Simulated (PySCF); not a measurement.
# C10H13N: NMR shifts in solvents, part 2 of 2

PySCF 2.14.0. Atoms count from 0. Earlier steps stand in the parts before.

## Step 4: Nuclear shieldings: PBE0/pcSseg-1 in methanol

The job: settings as JSON, then the geometry in Å.

```
{"job": {"kind": "nmr", "xc": "PBE0", "basis": "pcSseg-1", "solvent": "methanol", "pop": false}, "charge": 0, "multiplicity": 1}
C     -2.117617    -1.504719    -0.119384
N     -1.255927    -0.361922    -0.015018
C     -1.838646     0.938506    -0.253110
C     -0.995178     2.031327     0.375423
C      0.406707     1.998695    -0.208323
C      0.975100     0.602769    -0.201943
C      2.351642     0.402228    -0.279906
C      2.918255    -0.870767    -0.303368
C      2.073374    -1.975038    -0.246080
C      0.694721    -1.808024    -0.164231
C      0.114993    -0.523527    -0.130082
H     -2.064934    -2.004162    -1.107817
H     -3.155971    -1.186047     0.043258
H     -1.881089    -2.259271     0.648635
H     -1.958552     1.139917    -1.339992
H     -2.850532     0.944334     0.181095
H     -0.955038     1.863011     1.464356
H     -1.469652     3.010746     0.210996
H      0.378811     2.378919    -1.245893
H      1.075900     2.676727     0.344433
H      2.998931     1.283423    -0.325101
H      4.000910    -0.995757    -0.367157
H      2.485829    -2.986964    -0.268343
H      0.060693    -2.693146    -0.126462
```

With the program's defaults for keys left out, this is: GIAO PBE0/pcSseg-1 NMR shielding, non-relativistic, IEF-PCM methanol.

What it wrote:

```text
coarse grid: 19984 points
cycle   1  E = -442.9536822913  dE =  1.787e+00  |g| = 4.163e-01  |ddm| = 4.712e+00
cycle   2  E = -442.9545000641  dE = -8.178e-04  |g| = 4.340e-01  |ddm| = 9.217e-01
cycle   3  E = -443.0026757712  dE = -4.818e-02  |g| = 7.690e-02  |ddm| = 4.353e-01
cycle   4  E = -443.0037559331  dE = -1.080e-03  |g| = 4.132e-02  |ddm| = 1.167e-01
cycle   5  E = -443.0041811387  dE = -4.252e-04  |g| = 5.671e-03  |ddm| = 4.935e-02
cycle   6  E = -443.0041873309  dE = -6.192e-06  |g| = 2.342e-03  |ddm| = 7.372e-03
final grid: 192912 points
cycle   7  E = -443.0690524774  dE = -6.217e-05  |g| = 9.493e-03  |ddm| = 6.654e-02
cycle   8  E = -443.0690475286  dE =  4.949e-06  |g| = 1.061e-02  |ddm| = 2.162e-02
cycle   9  E = -443.0690763766  dE = -2.885e-05  |g| = 1.365e-03  |ddm| = 1.151e-02
cycle  10  E = -443.0690768286  dE = -4.520e-07  |g| = 3.236e-04  |ddm| = 1.552e-03
cycle  11  E = -443.0690768523  dE = -2.362e-08  |g| = 1.134e-04  |ddm| = 3.741e-04
cycle  12  E = -443.0690768554  dE = -3.102e-09  |g| = 2.965e-05  |ddm| = 1.459e-04
cycle  13  E = -443.0690768556  dE = -2.053e-10  |g| = 7.461e-06  |ddm| = 3.874e-05
converged SCF energy = -443.0690768556

GIAO shielding tensors (ppm)
atom      isotropic    diamagn.    paramagn.     s11        s22        s33       span
  0 C      145.834     244.290     -98.455    123.195    132.509    181.799     58.604
  1 N      186.621     332.857    -146.236    142.425    189.251    228.187     85.762
  2 C      132.498     245.297    -112.798    114.743    124.539    158.214     43.471
  3 C      160.678     247.745     -87.067    152.560    162.702    166.771     14.211
  4 C      154.556     244.905     -90.349    147.869    152.420    163.379     15.510
  5 C       58.756     261.243    -202.488    -24.809     29.624    171.452    196.261
  6 C       50.051     248.531    -198.480    -53.928     43.267    160.816    214.744
  7 C       65.156     255.511    -190.355    -38.939     59.841    174.566    213.505
  8 C       51.929     253.364    -201.435    -57.891     40.476    173.200    231.091
  9 C       70.956     255.201    -184.244    -19.979     58.763    174.085    194.064
 10 C       34.603     250.363    -215.761    -42.158     -1.043    147.009    189.168
 11 H       28.613      28.877      -0.265     25.094     25.259     35.486     10.392
 12 H       28.473      28.841      -0.368     23.430     27.600     34.389     10.960
 13 H       28.083      29.733      -1.650     23.718     25.576     34.955     11.237
 14 H       28.064      30.175      -2.111     23.278     26.858     34.055     10.777
 15 H       28.089      30.420      -2.332     22.478     28.544     33.244     10.766
 16 H       29.422      30.775      -1.353     25.424     28.004     34.839      9.415
 17 H       29.402      28.375       1.027     24.074     27.529     36.604     12.530
 18 H       28.455      29.414      -0.959     23.811     27.207     34.347     10.536
 19 H       28.552      30.026      -1.474     22.751     28.158     34.748     11.997
 20 H       24.048      31.433      -7.384     20.165     23.598     28.382      8.217
 21 H       24.450      29.416      -4.967     21.029     25.935     26.385      5.357
 22 H       23.968      29.474      -5.506     20.482     24.862     26.561      6.079
 23 H       24.673      33.015      -8.342     19.652     24.251     30.116     10.464
```

Run time: 2.9 min. Hardware: 1 thread, shared host.

Key values: δ C10 150.9, C6 135.4, C8 133.5, C5 126.7, H22 7.27, H20 7.19 ppm.

## Step 5: Nuclear shieldings: WP04/pcSseg-1 in chloroform

The job, as its differences from that of step 4:

```diff
@@ -1,2 +1,2 @@
-{"job": {"kind": "nmr", "xc": "PBE0", "basis": "pcSseg-1", "solvent": "methanol", "pop": false}, "charge": 0, "multiplicity": 1}
+{"job": {"kind": "nmr", "xc": "WP04", "basis": "pcSseg-1", "solvent": "chloroform", "pop": false}, "charge": 0, "multiplicity": 1}
 C     -2.117617    -1.504719    -0.119384
```

Method: GIAO WP04/pcSseg-1 NMR shielding, non-relativistic, IEF-PCM chloroform.

What it wrote:

```text
coarse grid: 19984 points
cycle   1  E = -454.4113326090  dE =  1.474e+00  |g| = 7.191e-01  |ddm| = 4.853e+00
cycle   2  E = -454.3783221312  dE =  3.301e-02  |g| = 8.050e-01  |ddm| = 1.621e+00
cycle   3  E = -454.5522365481  dE = -1.739e-01  |g| = 7.722e-02  |ddm| = 8.730e-01
cycle   4  E = -454.5530129529  dE = -7.764e-04  |g| = 4.956e-02  |ddm| = 9.944e-02
cycle   5  E = -454.5536324139  dE = -6.195e-04  |g| = 1.253e-02  |ddm| = 6.002e-02
cycle   6  E = -454.5536654274  dE = -3.301e-05  |g| = 6.505e-03  |ddm| = 1.777e-02
cycle   7  E = -454.5536752519  dE = -9.825e-06  |g| = 9.219e-04  |ddm| = 5.548e-03
final grid: 192912 points
cycle   8  E = -454.6525043510  dE = -1.140e-04  |g| = 9.736e-03  |ddm| = 9.522e-02
cycle   9  E = -454.6524959876  dE =  8.363e-06  |g| = 1.139e-02  |ddm| = 2.111e-02
cycle  10  E = -454.6525295024  dE = -3.351e-05  |g| = 1.111e-03  |ddm| = 1.083e-02
cycle  11  E = -454.6525297256  dE = -2.232e-07  |g| = 4.855e-04  |ddm| = 1.306e-03
cycle  12  E = -454.6525297751  dE = -4.945e-08  |g| = 1.374e-04  |ddm| = 5.463e-04
cycle  13  E = -454.6525297793  dE = -4.194e-09  |g| = 4.840e-05  |ddm| = 1.737e-04
cycle  14  E = -454.6525297798  dE = -5.432e-10  |g| = 1.662e-05  |ddm| = 5.126e-05
converged SCF energy = -454.6525297798

GIAO shielding tensors (ppm)
atom      isotropic    diamagn.    paramagn.     s11        s22        s33       span
  0 C      132.298     245.250    -112.952    110.020    118.883    167.992     57.972
  1 N      169.644     335.854    -166.211    127.987    169.193    211.751     83.763
  2 C      119.196     248.080    -128.884    101.191    110.670    145.726     44.536
  3 C      146.628     250.019    -103.391    139.291    149.255    151.339     12.048
  4 C      141.318     249.352    -108.035    134.601    138.475    150.876     16.275
  5 C       45.424     262.760    -217.335    -38.006     17.857    156.422    194.428
  6 C       38.703     250.616    -211.913    -66.290     33.346    149.052    215.342
  7 C       52.698     256.025    -203.327    -51.359     48.037    161.416    212.775
  8 C       40.413     254.278    -213.865    -69.689     31.032    159.894    229.584
  9 C       58.089     257.286    -199.197    -33.711     47.638    160.339    194.050
 10 C       20.812     253.581    -232.769    -56.960    -12.824    132.220    189.180
 11 H       28.919      29.716      -0.797     25.682     25.790     35.286      9.604
 12 H       29.006      29.062      -0.056     24.285     28.185     34.548     10.263
 13 H       28.489      30.745      -2.256     24.351     26.320     34.796     10.444
 14 H       28.450      31.301      -2.851     23.962     27.419     33.969     10.007
 15 H       28.642      30.528      -1.887     23.462     29.092     33.371      9.908
 16 H       29.764      32.344      -2.579     26.134     28.428     34.732      8.598
 17 H       29.880      27.783       2.097     25.053     28.188     36.400     11.347
 18 H       28.914      30.478      -1.563     24.584     27.806     34.353      9.768
 19 H       29.034      30.448      -1.414     23.697     28.712     34.693     10.996
 20 H       24.777      32.191      -7.414     21.047     24.100     29.184      8.137
 21 H       25.099      29.427      -4.328     21.818     26.257     27.222      5.404
 22 H       24.684      29.771      -5.087     21.359     25.280     27.414      6.055
 23 H       25.360      34.563      -9.203     20.512     24.665     30.903     10.392
```

It took 2.8 min on 1 thread, shared host.

Key values: δ C10 152.3, C6 134.4, C8 132.7, C5 127.7, H22 6.86, H20 6.77 ppm.

## Step 6: Shielding tensors: wB97X-D/pcSseg-1 in chloroform

The job, as its differences from that of step 5:

```diff
@@ -1,2 +1,2 @@
-{"job": {"kind": "nmr", "xc": "WP04", "basis": "pcSseg-1", "solvent": "chloroform", "pop": false}, "charge": 0, "multiplicity": 1}
+{"job": {"kind": "nmr", "xc": "wB97X-D", "basis": "pcSseg-1", "solvent": "chloroform", "pop": false}, "charge": 0, "multiplicity": 1}
 C     -2.117617    -1.504719    -0.119384
```

Method: GIAO wB97X-D/pcSseg-1 NMR shielding, non-relativistic, IEF-PCM chloroform.

What it wrote:

```text
coarse grid: 19984 points
cycle   1  E = -443.3353106384  dE =  2.331e+00  |g| = 3.249e-01  |ddm| = 4.676e+00
cycle   2  E = -443.3603059153  dE = -2.500e-02  |g| = 2.014e-01  |ddm| = 6.576e-01
cycle   3  E = -443.3697460419  dE = -9.440e-03  |g| = 5.638e-02  |ddm| = 2.005e-01
cycle   4  E = -443.3704922296  dE = -7.462e-04  |g| = 2.691e-02  |ddm| = 8.948e-02
cycle   5  E = -443.3706645993  dE = -1.724e-04  |g| = 2.536e-03  |ddm| = 2.893e-02
cycle   6  E = -443.3706669215  dE = -2.322e-06  |g| = 1.452e-03  |ddm| = 5.511e-03
final grid: 192912 points
cycle   7  E = -443.4402810635  dE = -3.645e-04  |g| = 6.229e-03  |ddm| = 7.989e-02
cycle   8  E = -443.4402856676  dE = -4.604e-06  |g| = 5.605e-03  |ddm| = 1.471e-02
cycle   9  E = -443.4402916950  dE = -6.027e-06  |g| = 9.269e-04  |ddm| = 4.424e-03
cycle  10  E = -443.4402919124  dE = -2.174e-07  |g| = 3.886e-04  |ddm| = 1.893e-03
cycle  11  E = -443.4402919501  dE = -3.774e-08  |g| = 7.194e-05  |ddm| = 4.669e-04
cycle  12  E = -443.4402919524  dE = -2.249e-09  |g| = 3.142e-05  |ddm| = 1.813e-04
cycle  13  E = -443.4402919528  dE = -4.193e-10  |g| = 1.089e-05  |ddm| = 7.428e-05
converged SCF energy = -443.4402919528

GIAO shielding tensors (ppm)
atom      isotropic    diamagn.    paramagn.     s11        s22        s33       span
  0 C      145.440     244.011     -98.570    122.920    132.460    180.940     58.020
  1 N      193.250     332.794    -139.545    151.594    190.476    237.679     86.085
  2 C      132.888     245.144    -112.256    114.620    125.555    158.489     43.869
  3 C      160.824     247.417     -86.593    152.822    162.945    166.705     13.883
  4 C      155.317     245.151     -89.835    148.174    153.626    164.150     15.977
  5 C       58.499     261.477    -202.978    -27.220     31.286    171.430    198.650
  6 C       48.367     249.896    -201.529    -58.431     42.575    160.959    219.390
  7 C       63.760     256.060    -192.300    -42.675     59.046    174.909    217.584
  8 C       50.275     253.999    -203.724    -62.293     39.550    173.567    235.861
  9 C       70.166     255.835    -185.669    -22.270     59.140    173.628    195.898
 10 C       32.519     251.321    -218.802    -48.653     -1.374    147.584    196.237
 11 H       28.740      29.189      -0.448     25.246     25.395     35.579     10.333
 12 H       28.680      29.079      -0.400     23.602     27.831     34.606     11.003
 13 H       28.226      30.017      -1.791     23.856     25.769     35.054     11.198
 14 H       28.259      30.488      -2.229     23.473     27.103     34.201     10.729
 15 H       28.333      30.641      -2.309     22.732     28.781     33.485     10.754
 16 H       29.543      30.925      -1.382     25.562     28.096     34.972      9.411
 17 H       29.620      28.475       1.145     24.297     27.759     36.806     12.509
 18 H       28.669      29.741      -1.071     24.045     27.457     34.506     10.462
 19 H       28.745      30.201      -1.456     22.907     28.362     34.965     12.058
 20 H       24.158      31.451      -7.293     20.307     23.599     28.569      8.262
 21 H       24.571      29.240      -4.670     21.159     26.010     26.543      5.384
 22 H       24.094      29.365      -5.271     20.667     24.889     26.726      6.059
 23 H       24.831      33.283      -8.452     19.823     24.339     30.331     10.509
```

It took 3.7 min on 1 thread, shared host.

Key values: δ C10 152.8, C6 136.9, C8 135.0, C5 126.8, H22 7.27, H20 7.20 ppm.

## Step 7: Side by side: NMR shifts

Shifts (ppm) of some atoms, chosen among heavy atoms and hydrogens apart, with basis size and wall time:

```
                           run    C10     C6     C8    C3   H22   H20    N1  functions     time
   PBE0/pcSseg-1 in chloroform  150.3  135.1  133.3  24.6  7.22  7.13  79.8        252  3.1 min
     PBE0/pcSseg-1 in methanol  150.9  135.4  133.5  24.8  7.27  7.19  81.9        252  2.9 min
   WP04/pcSseg-1 in chloroform  152.3  134.4  132.7  26.5  6.86  6.77  80.0        252  2.8 min
wB97X-D/pcSseg-1 in chloroform  152.8  136.9  135.0  24.5  7.27  7.20  73.0        252  3.7 min
```

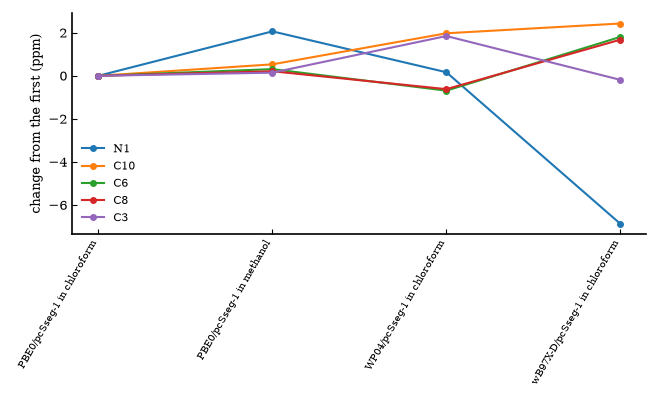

How five of the tabulated atoms move from run to run.

## Step 8: What came out

The summary covers parts 1 to 2.

| quantity | value |
| --- | --- |
| point group | C1 |
| rotational constants (main isotopes) | 1.81, 1.08, 0.70 GHz |
| ¹³C shifts against TMS (PBE0/pcSseg-1, chloroform) | 150.3, 135.1, 133.3, 125.9, 120.4, 114.3, 52.9, 39.5, 30.7, 24.6 ppm |
| ¹H shifts against TMS (PBE0/pcSseg-1, chloroform, means over atoms taken as alike) | 7.22, 7.13, 6.76, 6.49, 3.12, 2.82, 2.72, 1.82 ppm |
| ¹⁵N shifts against NH3 (PBE0/pcSseg-1, chloroform) | 79.8 ppm |
| range of the shift of N1 (PBE0/pcSseg-1 runs) | 79.8 to 81.9 ppm |

In words: The optimisation took 4 steps and gained 0.061 eV; among the close pairs (by a distance rule), C6–H20 changed most, from 1.082 to 1.094 Å. No frequency check was run at this level, so the end point may be a saddle. At PBE0/pcSseg-1: The widest tensor belongs to C8: span 231 ppm, with a paramagnetic part of -201 ppm. NICS(1)zz of -24 ppm above the planar ring from C5 marks a diatropic (aromatic) ring current. At one level, PBE0/pcSseg-1: Across the 2 runs the shift of N1 moves most, between 79.8 (PBE0/pcSseg-1 in chloroform) and 81.9 ppm (PBE0/pcSseg-1 in methanol). Part of that comes from the computed reference.
